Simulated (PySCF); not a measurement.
**One shape, several levels: C2H4O2Si (SMILES C=C1O[SiH2]O1)**

Wanted: a comparison of 4 runs (HF/6-31G*, HF/def2-SVP, B3LYP/6-31G*) of C2H4O2Si. Input form: a Python script.

The calculation is run with PySCF 2.14.0.

1 further run of the same task is left out (set aside as unsound or not needed).

## (1) The structure to begin with

C2H4O2Si has 9 atoms, charge 0, and is taken as a singlet. As SMILES, `C=C1O[SiH2]O1`. The shape is that of a PBE0-D4/def2-TZVP optimisation.

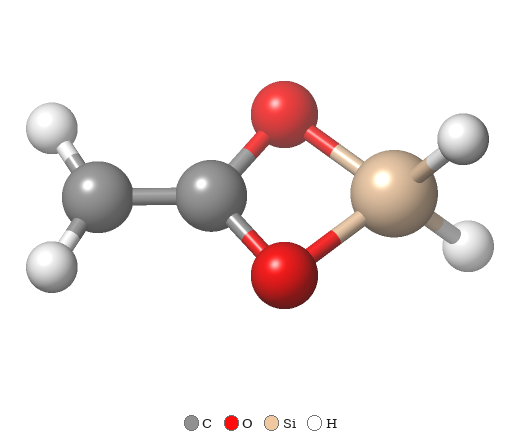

The structure, seen from a chosen angle (carbon grey, oxygen red, silicon light orange, hydrogen white).

## (2) Energy and forces at HF/6-31G(d) (spherical functions) (run 1)

The input, run.py:

```python
# C=C1O[SiH2]O1
import pyscf.grad
from pyscf import gto

mol = gto.Mole()
mol.atom = '''
C      0.527300     1.358500    -1.129600
C      0.157300     0.383100    -0.322900
O     -0.585200     0.473600     0.838200
Si    -0.440000    -1.190500     0.978300
O      0.421700    -0.967300    -0.442100
H      0.243100     2.374800    -0.904500
H      1.111300     1.132600    -2.008400
H     -1.701100    -1.949600     0.840800
H      0.354100    -1.661500     2.132900
'''
mol.verbose = 4
mol.charge = 0
mol.max_memory = 1860
mol.basis = '6-31g*'
mol.build()

mf = mol.RHF()
mf.conv_tol = 1e-10
mf.kernel()
if not mf.converged:
    mf = mf.newton().run(mf.mo_coeff, mf.mo_occ)

e_tot = mf.e_tot
print('E = %.10f Eh' % e_tot)
grad = mf.Gradients().kernel()
dip = mf.dip_moment()
pop, q = mf.mulliken_pop()
```

Started as:

```sh
$ OMP_NUM_THREADS=1 python run.py
```

What it wrote:

```text
PySCF version 2.14.0

[... 65 lines left out ...]
converged SCF energy = -516.722843934338
[... 12 lines left out ...]
Dipole moment(X, Y, Z, Debye): -0.60663, -1.59756,  1.32085
[... 53 lines left out ...]
pop of  3 Si 4px          0.03740
pop of  3 Si 4py          0.00985
pop of  3 Si 4pz          0.02042
pop of  3 Si 3dxy         0.07320
pop of  3 Si 3dyz         0.04173
pop of  3 Si 3dz^2        0.08212
pop of  3 Si 3dxz         0.07037
pop of  3 Si 3dx2-y2      0.06309
pop of  4 O 1s            1.99799
pop of  4 O 2s            0.88282
pop of  4 O 3s            1.04666
pop of  4 O 2px           1.04526
pop of  4 O 2py           0.82988
pop of  4 O 2pz           1.01492
pop of  4 O 3px           0.73197
pop of  4 O 3py           0.54123
pop of  4 O 3pz           0.66767
pop of  4 O 3dxy          0.00551
pop of  4 O 3dyz          0.00463
pop of  4 O 3dz^2         0.00768
pop of  4 O 3dxz          0.00470
pop of  4 O 3dx2-y2       0.00820
pop of  5 H 1s            0.51655
pop of  5 H 2s            0.27992
pop of  6 H 1s            0.51654
pop of  6 H 2s            0.27993
pop of  7 H 1s            0.50312
pop of  7 H 2s            0.64072
pop of  8 H 1s            0.50312
pop of  8 H 2s            0.64072
 ** Mulliken atomic charges  **
charge of    0C =     -0.56873
charge of    1C =      0.86930
charge of    2O =     -0.78912
charge of    3Si =      1.15828
charge of    4O =     -0.78913
charge of    5H =      0.20353
charge of    6H =      0.20353
charge of    7H =     -0.14384
charge of    8H =     -0.14384
```

Wall time 15 s (1 thread of Intel Xeon at 2.70GHz, shared host); peak memory 0.16 GiB.

## (3) Energy and gradient at HF/def2-SVP (run 2)

The input, run.py:

```python
# C=C1O[SiH2]O1
import pyscf.grad
from pyscf import gto

mol = gto.Mole()
mol.atom = [
    ('C', (0.527300, 1.358500, -1.129600)),
    ('C', (0.157300, 0.383100, -0.322900)),
    ('O', (-0.585200, 0.473600, 0.838200)),
    ('Si', (-0.440000, -1.190500, 0.978300)),
    ('O', (0.421700, -0.967300, -0.442100)),
    ('H', (0.243100, 2.374800, -0.904500)),
    ('H', (1.111300, 1.132600, -2.008400)),
    ('H', (-1.701100, -1.949600, 0.840800)),
    ('H', (0.354100, -1.661500, 2.132900)),
]
mol.basis = 'def2-svp'
mol.verbose = 4
mol.spin = 0
mol.max_memory = 1860
mol.build()

mf = mol.RHF()
mf.conv_tol = 1e-10
mf.kernel()
if not mf.converged:
    mf = mf.newton().run(mf.mo_coeff, mf.mo_occ)

e_final = mf.e_tot
print('E = %.10f Eh' % e_final)
grad = mf.Gradients().kernel()
dip = mf.dip_moment()
pop, q = mf.mulliken_pop()
```

Started as:

```sh
$ OMP_NUM_THREADS=1 python run.py
```

What it wrote:

```text
PySCF version 2.14.0

[... 65 lines left out ...]
converged SCF energy = -516.470269355459
[... 12 lines left out ...]
Dipole moment(X, Y, Z, Debye): -0.60582, -1.59542,  1.31908
[... 65 lines left out ...]
pop of  4 O 2py           0.81950
pop of  4 O 2pz           1.00195
pop of  4 O 3px           0.72908
pop of  4 O 3py           0.52197
pop of  4 O 3pz           0.66455
pop of  4 O 3dxy          0.00294
pop of  4 O 3dyz          0.00238
pop of  4 O 3dz^2         0.00413
pop of  4 O 3dxz          0.00256
pop of  4 O 3dx2-y2       0.00470
pop of  5 H 1s            0.74424
pop of  5 H 2s            0.16015
pop of  5 H 2px           0.00578
pop of  5 H 2py           0.01745
pop of  5 H 2pz           0.00440
pop of  6 H 1s            0.74423
pop of  6 H 2s            0.16016
pop of  6 H 2px           0.00940
pop of  6 H 2py           0.00380
pop of  6 H 2pz           0.01442
pop of  7 H 1s            0.74994
pop of  7 H 2s            0.38255
pop of  7 H 2px           0.00816
pop of  7 H 2py           0.00310
pop of  7 H 2pz           0.00042
pop of  8 H 1s            0.74993
pop of  8 H 2s            0.38255
pop of  8 H 2px           0.00347
pop of  8 H 2py           0.00137
pop of  8 H 2pz           0.00684
 ** Mulliken atomic charges  **
charge of    0C =     -0.22020
charge of    1C =      0.58410
charge of    2O =     -0.62428
charge of    3Si =      1.03705
charge of    4O =     -0.62429
charge of    5H =      0.06797
charge of    6H =      0.06799
charge of    7H =     -0.14417
charge of    8H =     -0.14416
```

Wall time 9.3 s (1 thread of Intel Xeon at 2.70GHz, shared host); peak memory 0.19 GiB.

Run 3 isn't shown in full; the table further down has it.

## (4) Energy and forces at B3LYP/6-31G(d) (Cartesian functions) (run 4)

The input, job.py:

```python
from pyscf import gto, dft

mol = gto.M(
    atom=[
    ('C', (0.527300, 1.358500, -1.129600)),
    ('C', (0.157300, 0.383100, -0.322900)),
    ('O', (-0.585200, 0.473600, 0.838200)),
    ('Si', (-0.440000, -1.190500, 0.978300)),
    ('O', (0.421700, -0.967300, -0.442100)),
    ('H', (0.243100, 2.374800, -0.904500)),
    ('H', (1.111300, 1.132600, -2.008400)),
    ('H', (-1.701100, -1.949600, 0.840800)),
    ('H', (0.354100, -1.661500, 2.132900)),
],
    verbose=3,
    basis='6-31g*',
    max_memory=1860,
    cart=True,
)

mf = dft.RKS(mol, xc='b3lyp')
mf.conv_tol = 1e-10
mf.grids.level = 5
mf.kernel()
if not mf.converged:
    mf = mf.newton().run(mf.mo_coeff, mf.mo_occ)

energy = mf.e_tot
print(f'total energy: {energy:.8f} hartree')
grad = mf.nuc_grad_method().kernel()
mf.analyze()
```

Started as:

```sh
$ OMP_NUM_THREADS=1 python job.py
```

What it wrote:

```text
converged SCF energy = -518.569518063193
[... 16 lines left out ...]
MO #7   energy= -3.71101036811207  occ= 2
[... 7 lines left out ...]
MO #15  energy= -0.517463856991089 occ= 2
[... 7 lines left out ...]
MO #23  energy= -0.223923824748229 occ= 2
[... 7 lines left out ...]
MO #31  energy= 0.155751279396165  occ= 0
[... 7 lines left out ...]
MO #39  energy= 0.552922736475798  occ= 0
[... 7 lines left out ...]
MO #47  energy= 0.836931113987828  occ= 0
[... 7 lines left out ...]
MO #55  energy= 1.10277380733575   occ= 0
[... 7 lines left out ...]
MO #63  energy= 1.59127139721724   occ= 0
[... 7 lines left out ...]
MO #71  energy= 2.02094971793357   occ= 0
[... 7 lines left out ...]
MO #79  energy= 2.60337739554364   occ= 0
[... 7 lines left out ...]
MO #87  energy= 4.45741512823045   occ= 0
[... 10 lines left out ...]
Dipole moment(X, Y, Z, Debye): -0.56472, -1.48720,  1.22962
```

Wall time 50 s (1 thread of Intel Xeon at 2.70GHz, shared host); peak memory 0.85 GiB.

## (5) Overview of the runs

```csv
run,level,integration grid,Cartesian functions,energy (Eh),dipole moment (D),HOMO energy (eV),LUMO energy (eV),wall time
1,HF/6-31G* (spherical functions),–,no,-516.722844,2.16,-9.17,2.71,15 s
2,HF/def2-SVP,–,no,-516.470269,2.16,-9.35,2.99,9.3 s
3,B3LYP/6-31G* (spherical functions),5,no,-518.564133,2.01,-6.09,-0.77,55 s
4,B3LYP/6-31G* (Cartesian functions),5,yes,-518.569518,2.01,-6.09,-0.80,50 s
```

## (6) Outcome

```
                       quantity          value
            run 4: total energy  -518.56952 Eh
           run 4: dipole moment         2.01 D
             run 4: HOMO energy       -6.09 eV
             run 4: LUMO energy       -0.80 eV
           run 4: HOMO–LUMO gap        5.29 eV
run 4: largest force on an atom     0.869 eV/Å
```

The dipole moment (its size) runs from 2.01 D (B3LYP/6-31G*) to 2.16 D (HF/6-31G*). The HOMO–LUMO gap runs from 5.29 eV (B3LYP/6-31G*) to 12.34 eV (HF/def2-SVP). The two ends differ in method and basis. All runs together took 2.2 min, the longest 55 s.
